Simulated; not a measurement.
# BF$_{2}$HSi (SMILES FB[Si]F): what the fields show

Input file:

```
crystal:
  periodic: [false, false, false]
  atoms:
    - {symbol: B, position_ang: [-0.561884, -0.931288, 0.349904]}
    - {symbol: F, position_ang: [0.300732, -1.533244, -2.198679]}
    - {symbol: F, position_ang: [-1.829764, -1.047247, 0.717523]}
    - {symbol: Si, position_ang: [-0.036941, -0.079082, -1.494221]}
    - {symbol: H, position_ang: [0.266408, -1.324678, 1.156002]}
basis:
  gaussian:
    orbitals: def2-TZVPD
hamiltonian:
  xc: pbe0
output:
  forces: true
  orbitals: {seedname: orbitals}
```

Command:

```sh
dft run input.yaml --threads 1 --pin off --max-ram 2610MiB --events-out events.jsonl --progress --plain --runs-dir runs
```

Geometry: PBE0-D3(BJ)/def2-SVP.

All numbers below come from an electronic-structure code, isolated molecule in a Gaussian basis; Kohn-Sham density functional theory, functional PBE0.

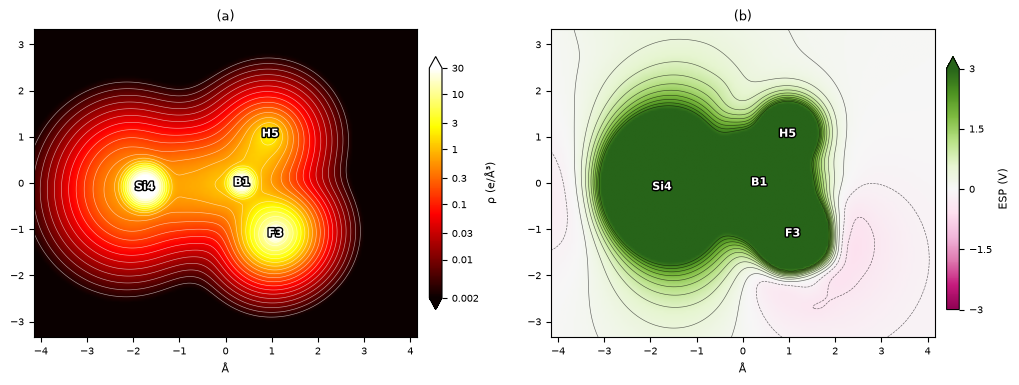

Figure 1. (a) electron density; (b) molecular electrostatic potential on the plane of atoms F3, B1 and H5.

### Describe what can be read from this map.

The section cuts through B, F, Si and H sites. B–F (1.33 Å): ρ at the midpoint is about 2.2 e/Å³. Si–B (2.10 Å): ρ is about 0.77 e/Å³ halfway. B–H (1.22 Å): ρ is about 1.2 e/Å³ halfway. In this plane, outside the dense part of the molecule, the potential is most negative (−0.5 V) near F3.

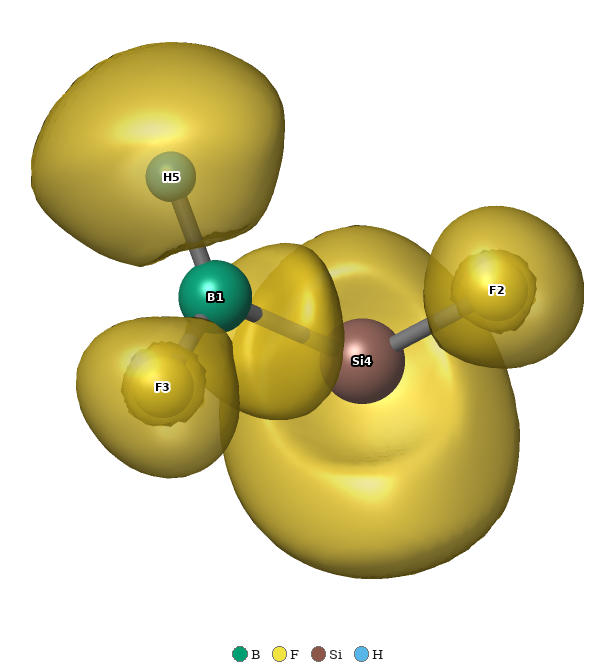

Figure 2. Isosurface of the ELF at 0.75 (yellow), seen at a tilt. Core shells and regions of very low density are left out.

### Where are the electrons localised?

At this value the surface marks out one region between bonded B–Si atoms (shared pairs), one region around a hydrogen nucleus, one region on F in which the atom's valence shell and bonds are merged, one lobe on Si, pointing away from the bonds (lone pairs) and one region wrapped around F (its lone pairs, merged into a ring or cap). Profiles from the grid: B–F (1.33 Å): the ELF peaks at about 0.85 between the atoms: a shared but strongly polarised pair. Si–F (1.65 Å): the ELF peaks at about 0.85 in the valence shell of F, 0.6 Å from its nucleus, and is about 0.50 at the midpoint.

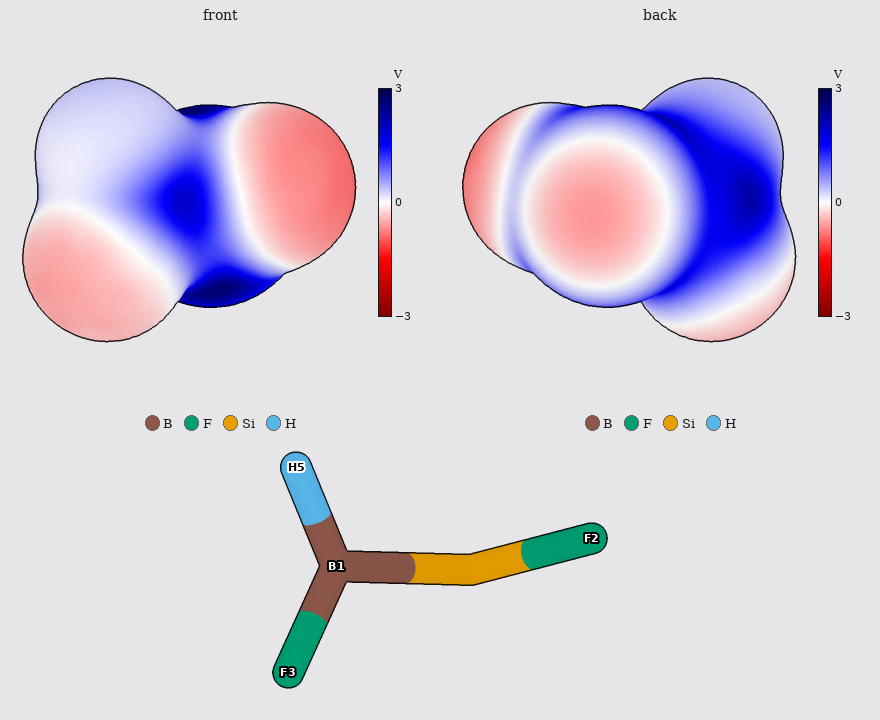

Figure 3. The molecular electrostatic potential painted on the density surface at 0.002 e/bohr³, seen from the front and from behind; the colour scale runs from red (negative) to blue (positive). The bare structure is drawn below in the same view.

### Which sites attract a positive test charge, and which a negative one?

A positive charge is drawn to the negative regions and a negative charge to the positive ones. The most negative region (about −0.8 V, or −18 kcal/mol for a unit charge) lies over F2, the most positive (about +2.6 V, or +60 kcal/mol for a unit charge) over Si4.

### What dipole moment does the calculation give?

Its dipole moment is 1.07 D.

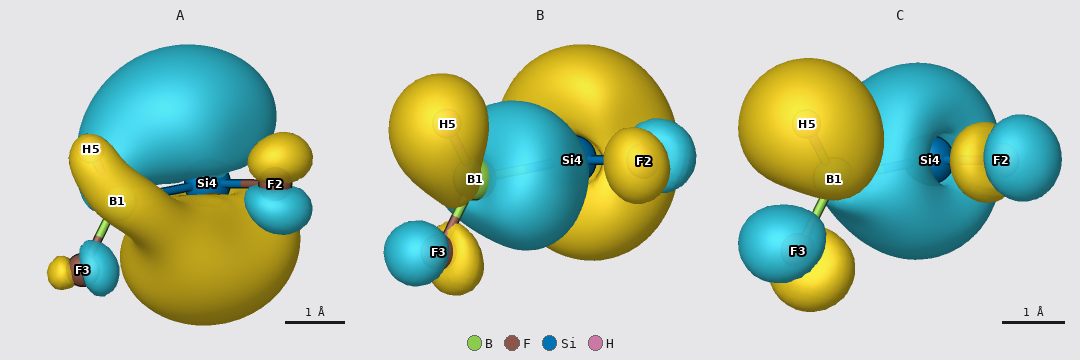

Figure 4. Three frontier orbitals at ±0.08 Å⁻³ᐟ² (yellow and cyan are the two phases), in no order.

### Which picture is the HOMO−1, the HOMO and the LUMO?

C is the HOMO−1 (−10.01 eV). It lies mainly on Si4 (about 40 %), B1 (about 20 %), H5 (about 15 %), F3 (about 15 %) and F2 (about 10 %). B is the HOMO (−6.44 eV). It lies mainly on Si4 (about 60 %), B1 (about 20 %) and F2 (about 5 %). A is the LUMO (−2.92 eV). By Hirshfeld shares it lies mainly on Si4 (about 80 %), B1 (about 10 %) and F2 (about 5 %).

### What is the HOMO–LUMO gap?

3.52 eV between the orbital energies.

The run behind this (5 atoms in its input) needed 2.9 s of wall time on one thread of Intel Xeon 6975P-C (Granite Rapids). The host was shared, so the time is rough. The program was a development build.
